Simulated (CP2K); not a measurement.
**PM6 run of C2H6B (SMILES [CH2]BC)**

Aim: the vertical electron affinity of C2H6B at PM6, from 2 runs. 

Program for the calculation: CP2K 2026.2.

2 further runs of the same task are left out: 1 that didn't finish, 1 set aside as unsound or not needed.

**1. The system as given**

The species is C2H6B (9 atoms), meant as a doublet with charge 0. SMILES: `[CH2]BC`. Geometry: relaxed at PBE0-D4/def2-TZVP. This is one conformer, not always the lowest.

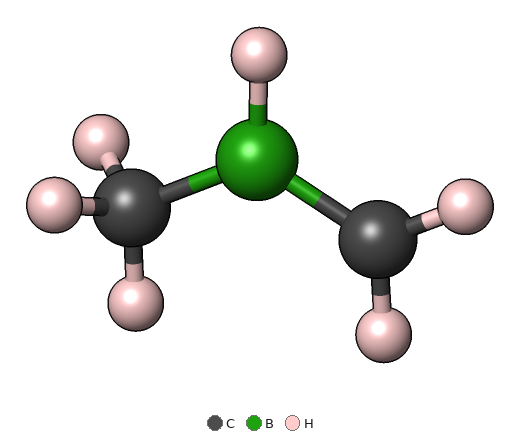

Viewed from a chosen angle; carbon dark grey, boron green, hydrogen pink.

**2. The energy at PM6**

Contents of qs.inp:

```
&GLOBAL
  PROJECT qs
  RUN_TYPE ENERGY
  PRINT_LEVEL MEDIUM
&END GLOBAL

&FORCE_EVAL
  METHOD Quickstep
  &DFT
    CHARGE 0
    MULTIPLICITY 2
    UKS T
    &QS
      METHOD PM6
      EPS_DEFAULT 1.0E-10
      &SE
        &COULOMB
          CUTOFF [angstrom] 50
          RC_RANGE [angstrom] 0
        &END COULOMB
        &EXCHANGE
          CUTOFF [angstrom] 50
          RC_RANGE [angstrom] 0
        &END EXCHANGE
      &END SE
    &END QS
    &POISSON
      PERIODIC NONE
      POISSON_SOLVER ANALYTIC
    &END POISSON
    &SCF
      SCF_GUESS ATOMIC
      EPS_SCF 1.0E-07
      MAX_SCF 100
      ADDED_MOS 8
      &DIAGONALIZATION
        ALGORITHM STANDARD
      &END DIAGONALIZATION
      &MIXING
        METHOD DIRECT_P_MIXING
        ALPHA 0.4
      &END MIXING
    &END SCF
    &PRINT
      &MOMENTS
        PERIODIC F
        REFERENCE COM
        MAX_MOMENT 1
      &END MOMENTS
      &MO ON
        ENERGIES T
        OCCUPATION_NUMBERS T
        NDIGITS 6
        &EACH
          QS_SCF 0
        &END EACH
        ADD_LAST NUMERIC
      &END MO
      &HIRSHFELD OFF
      &END HIRSHFELD
    &END PRINT
  &END DFT
  &SUBSYS
    &CELL
      ABC [angstrom] 15 15.4 15.2
      PERIODIC NONE
    &END CELL
    &COORD
      SCALED T
      C    0.43767667   0.54762987   0.42216118
      B    0.50647000   0.53448052   0.49535855
      C    0.52868333   0.44351299   0.53500987
      H    0.39991000   0.49427273   0.39358882
      H    0.42205000   0.61072078   0.39406250
      H    0.54495667   0.59719481   0.52324671
      H    0.49125000   0.38927922   0.50709539
      H    0.60009000   0.42993506   0.52741776
      H    0.51796333   0.44422078   0.60641118
    &END COORD
  &END SUBSYS
&END FORCE_EVAL
```

Run with:

```sh
$ OMP_NUM_THREADS=1 cp2k.psmp qs.inp > qs.out
```

The log of the run, cut to the lines that bear on the results:

```text
CP2K| version string:                                       CP2K version 2026.2
[...]
 GLOBAL| Method name                                                        CP2K
[...]
 GLOBAL| Run type                                                         ENERGY
[...]
                             - Atoms:                                          9
[...]
                             - Spherical basis functions:                     18
[...]
 Number of electrons:                                                          9
[...]
     1 P_Mix/Diag. 0.40E+00    0.0     0.41238074        -8.9645644993 -8.96E+00
[...]
    19 DIIS/Diag.  0.10E-06    0.0     0.00000010       -13.9769507611 -2.84E-13
  *** SCF run converged in    19 steps ***
  Core-core repulsion energy [eV]:                            778.81276478649875
  Core Hamiltonian energy [eV]:                              -589.51578773092467
  Two-electron integral energy [eV]:                        -1139.25829872070358
  Electronic energy [eV]:                                   -1159.14493709127646
  Total energy [eV]:                                         -380.33217230477766
  Atomic reference energy [eV]:                               381.68322113216851
  Heat of formation [kcal/mol]:                                31.15592857575612
[...]
 SE_DIPOLE| Moment [Debye]          0.13104433       0.28206953       0.09365692
 SE_DIPOLE| Derivative [a.u.]       0.00000000       0.00000000       0.00000000
 ENERGY| Total FORCE_EVAL ( QS ) energy [hartree]            -13.976950761110984
[...]
```

Run time: 0.24 s. Hardware: 1 thread of Arm Neoverse V2, shared host.

**3. The singlet anion at the same level**

Contents of run.inp:

```
&GLOBAL
   PROJECT run
   RUN_TYPE ENERGY
   PRINT_LEVEL MEDIUM
&END GLOBAL

&FORCE_EVAL
   METHOD QUICKSTEP
   &DFT
      CHARGE -1
      &QS
         METHOD PM6
         EPS_DEFAULT 1.0E-10
         &SE
            &COULOMB
               CUTOFF [angstrom] 50
               RC_RANGE [angstrom] 0
            &END COULOMB
            &EXCHANGE
               CUTOFF [angstrom] 50
               RC_RANGE [angstrom] 0
            &END EXCHANGE
         &END SE
      &END QS
      &POISSON
         PERIODIC NONE
         POISSON_SOLVER ANALYTIC
      &END POISSON
      &SCF
         SCF_GUESS ATOMIC
         EPS_SCF 1.0E-07
         MAX_SCF 100
         ADDED_MOS 8
         &DIAGONALIZATION
            ALGORITHM STANDARD
         &END DIAGONALIZATION
         &MIXING
            METHOD DIRECT_P_MIXING
            ALPHA 0.4
         &END MIXING
      &END SCF
      &PRINT
         &MOMENTS
            PERIODIC F
            REFERENCE COM
            MAX_MOMENT 1
         &END MOMENTS
         &MO ON
            ENERGIES T
            OCCUPATION_NUMBERS T
            NDIGITS 6
            &EACH
               QS_SCF 0
            &END EACH
            ADD_LAST NUMERIC
         &END MO
         &HIRSHFELD OFF
         &END HIRSHFELD
      &END PRINT
   &END DFT
   &SUBSYS
      &CELL
         ABC 15 15.4 15.2
         PERIODIC NONE
      &END CELL
      &COORD
         SCALED T
         C    0.43767667   0.54762987   0.42216118
         B    0.50647000   0.53448052   0.49535855
         C    0.52868333   0.44351299   0.53500987
         H    0.39991000   0.49427273   0.39358882
         H    0.42205000   0.61072078   0.39406250
         H    0.54495667   0.59719481   0.52324671
         H    0.49125000   0.38927922   0.50709539
         H    0.60009000   0.42993506   0.52741776
         H    0.51796333   0.44422078   0.60641118
      &END COORD
   &END SUBSYS
&END FORCE_EVAL
```

Run with:

```sh
$ OMP_NUM_THREADS=1 cp2k.psmp run.inp > run.out
```

The log of the run, cut to the lines that bear on the results:

```text
CP2K| version string:                                       CP2K version 2026.2
[...]
 GLOBAL| Method name                                                        CP2K
[...]
 GLOBAL| Run type                                                         ENERGY
[...]
                             - Atoms:                                          9
[...]
                             - Spherical basis functions:                     18
[...]
 Number of electrons:                                                         18
[...]
     1 P_Mix/Diag. 0.40E+00    0.0     0.83367120        -9.0547383073 -9.05E+00
[...]
    22 DIIS/Diag.  0.74E-07    0.0     0.00000008       -14.0172699313 -2.84E-14
  *** SCF run converged in    22 steps ***
  Core-core repulsion energy [eV]:                            778.81276478649875
  Core Hamiltonian energy [eV]:                              -606.96228104235286
  Two-electron integral energy [eV]:                        -1106.55959292973762
  Electronic energy [eV]:                                   -1160.24207750722167
  Total energy [eV]:                                         -381.42931272072281
  Atomic reference energy [eV]:                               381.68322113216851
  Heat of formation [kcal/mol]:                                 5.85526753097758
[...]
 SE_DIPOLE| Moment [Debye]         -0.64513210       2.24272806      -1.07499868
 SE_DIPOLE| Derivative [a.u.]       0.00000000       0.00000000       0.00000000
 ENERGY| Total FORCE_EVAL ( QS ) energy [hartree]            -14.017269931268910
[...]
```

It took 0.22 s on 1 thread of Arm Neoverse V2, shared host.

**4. Results**

Level: PM6.

| quantity | value |
| --- | --- |
| doublet C2H6B: total energy | -13.97695 Eh |
| doublet C2H6B: dipole moment | 0.32 D |
| doublet C2H6B: HOMO energy (highest over α and β) | -9.99 eV |
| doublet C2H6B: LUMO energy (lowest over α and β) | -0.78 eV |
| doublet C2H6B: heat of formation | 31.2 kcal/mol |
| singlet anion: total energy | -14.01727 Eh |
| singlet anion: HOMO energy | -1.69 eV |
| singlet anion: LUMO energy | 7.58 eV |
| singlet anion: HOMO–LUMO gap | 9.27 eV |
| singlet anion: heat of formation | 5.9 kcal/mol |
| vertical electron affinity (to the singlet anion) | 1.097 eV |

What this shows: At fixed nuclei the extra electron is bound by 1.10 eV (25 kcal/mol). A minimal valence basis can't be trusted even for the sign of an electron affinity.
